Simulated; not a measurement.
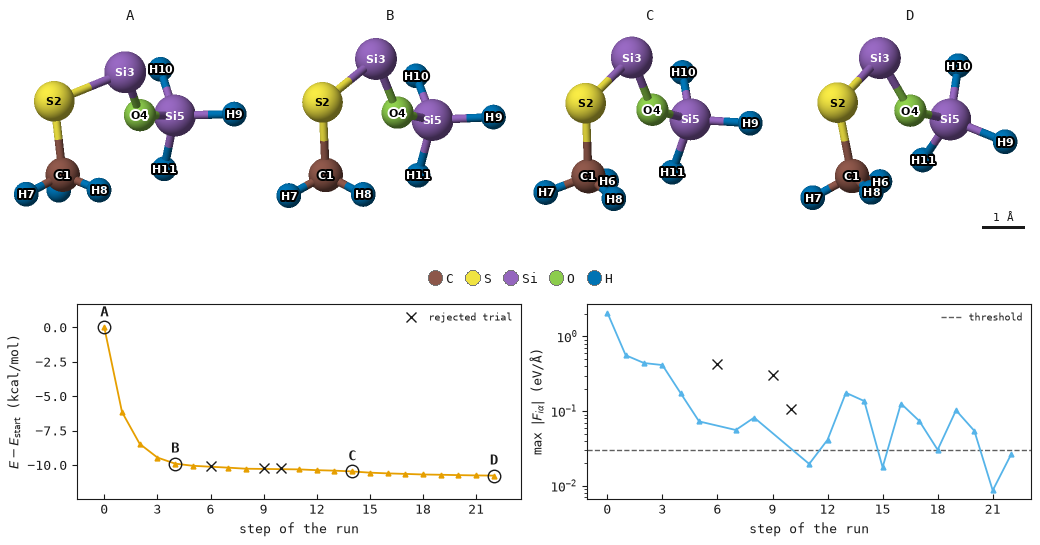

Frames of a relaxation of CH6OSSi2 (coarse preliminary run), marked on the history of the run. The picture is a ball-and-stick view, seen from a free direction.

The start comes from a force field.

These are results of RKS PBE-D4/def2-SVP, not measurements.

Input
```yaml
crystal:
  periodic: [false, false, false]
  atoms:
    - {symbol: C, position_ang: [-0.175900, 2.067100, -1.102700]}
    - {symbol: S, position_ang: [-0.703800, 0.805700, -2.271000]}
    - {symbol: Si, position_ang: [0.162800, -0.958200, -1.464400]}
    - {symbol: O, position_ang: [0.128800, -0.863600, 0.193100]}
    - {symbol: Si, position_ang: [0.209000, -1.867000, 1.501100]}
    - {symbol: H, position_ang: [-0.645700, 1.940600, -0.124200]}
    - {symbol: H, position_ang: [-0.583200, 3.071600, -1.471800]}
    - {symbol: H, position_ang: [0.902800, 2.203200, -1.045500]}
    - {symbol: H, position_ang: [1.592900, -2.380000, 1.606500]}
    - {symbol: H, position_ang: [-0.742900, -2.989500, 1.425100]}
    - {symbol: H, position_ang: [-0.079200, -1.086900, 2.774400]}
basis:
  gaussian: {orbitals: def2-SVP}
hamiltonian: {xc: pbe, dispersion: d4}
relax: {f_tol: 0.03, max_steps: 200}
```

Launched with:
```bash
dft run in.yaml --threads 4 --pin off --events-out ev --progress --plain --max-ram 10444MiB
```

**Describe the path.**

Over 19 accepted moves (22 points after the start) the energy falls by 10.8 kcal/mol. Largest force component: 2.1 eV/Å at the start, 0.026 eV/Å at the end. The line search rejected the trial steps at points 6, 9, 10 of the run, counted from 0. The forces were under the threshold at step 11 (counted from 0), but the run went on from there. H6 moves most after the best rigid fit: 1.04 Å. Largest moves by element: H 1.04 Å, Si 0.81 Å, O 0.26 Å, C 0.23 Å, S 0.19 Å. Among the contacts that change: S2–Si3 2.124 → 2.172 Å, Si3–O4 1.661 → 1.699 Å, C1–H7 1.145 → 1.107 Å, O4–Si5 1.650 → 1.687 Å. Among the angles between lasting bonds that change: S2–Si3–O4 108.9° → 100.9°, H6–C1–H7 103.7° → 110.0°, S2–C1–H8 114.4° → 108.7°. Among other motions, groups turn about C1–S2 by about 65°, O4–Si5 by about 45°, S2–Si3 by about 35°. From step 0 to 4: Si and H atoms move most (0.41 Å), energy −9.89 kcal/mol. From step 4 to 14: H6 moves most (0.53 Å), energy −0.57 kcal/mol. From step 14 to 22: H11 moves most (0.52 Å), energy −0.30 kcal/mol.

```json
{"step": "0", "E − E(0), kcal/mol": "0.00", "largest force component, eV/Å": "2.0855", "note": ""}
{"step": "1", "E − E(0), kcal/mol": "-6.15", "largest force component, eV/Å": "0.5610", "note": ""}
{"step": "2", "E − E(0), kcal/mol": "-8.46", "largest force component, eV/Å": "0.4408", "note": ""}
{"step": "3", "E − E(0), kcal/mol": "-9.45", "largest force component, eV/Å": "0.4143", "note": ""}
{"step": "4", "E − E(0), kcal/mol": "-9.89", "largest force component, eV/Å": "0.1732", "note": ""}
{"step": "5", "E − E(0), kcal/mol": "-10.05", "largest force component, eV/Å": "0.0729", "note": ""}
{"step": "6", "E − E(0), kcal/mol": "-10.04", "largest force component, eV/Å": "0.4327", "note": "rejected"}
{"step": "7", "E − E(0), kcal/mol": "-10.18", "largest force component, eV/Å": "0.0559", "note": ""}
{"step": "8", "E − E(0), kcal/mol": "-10.26", "largest force component, eV/Å": "0.0820", "note": ""}
{"step": "9", "E − E(0), kcal/mol": "-10.24", "largest force component, eV/Å": "0.3038", "note": "rejected"}
{"step": "10", "E − E(0), kcal/mol": "-10.24", "largest force component, eV/Å": "0.1076", "note": "rejected"}
{"step": "11", "E − E(0), kcal/mol": "-10.31", "largest force component, eV/Å": "0.0196", "note": ""}
{"step": "12", "E − E(0), kcal/mol": "-10.37", "largest force component, eV/Å": "0.0414", "note": ""}
{"step": "13", "E − E(0), kcal/mol": "-10.40", "largest force component, eV/Å": "0.1763", "note": ""}
{"step": "14", "E − E(0), kcal/mol": "-10.46", "largest force component, eV/Å": "0.1366", "note": ""}
{"step": "15", "E − E(0), kcal/mol": "-10.55", "largest force component, eV/Å": "0.0177", "note": ""}
{"step": "16", "E − E(0), kcal/mol": "-10.60", "largest force component, eV/Å": "0.1264", "note": ""}
{"step": "17", "E − E(0), kcal/mol": "-10.64", "largest force component, eV/Å": "0.0739", "note": ""}
{"step": "18", "E − E(0), kcal/mol": "-10.68", "largest force component, eV/Å": "0.0304", "note": ""}
{"step": "19", "E − E(0), kcal/mol": "-10.70", "largest force component, eV/Å": "0.1027", "note": ""}
{"step": "20", "E − E(0), kcal/mol": "-10.73", "largest force component, eV/Å": "0.0544", "note": ""}
{"step": "21", "E − E(0), kcal/mol": "-10.75", "largest force component, eV/Å": "0.0087", "note": ""}
{"step": "22", "E − E(0), kcal/mol": "-10.76", "largest force component, eV/Å": "0.0263", "note": ""}
```

Run time: a run of the calculation behind this (11 atoms in its input) needed 22 s (wall time) on 4 threads of Intel Xeon Platinum 8488C. The host was shared, and the program was a development build.
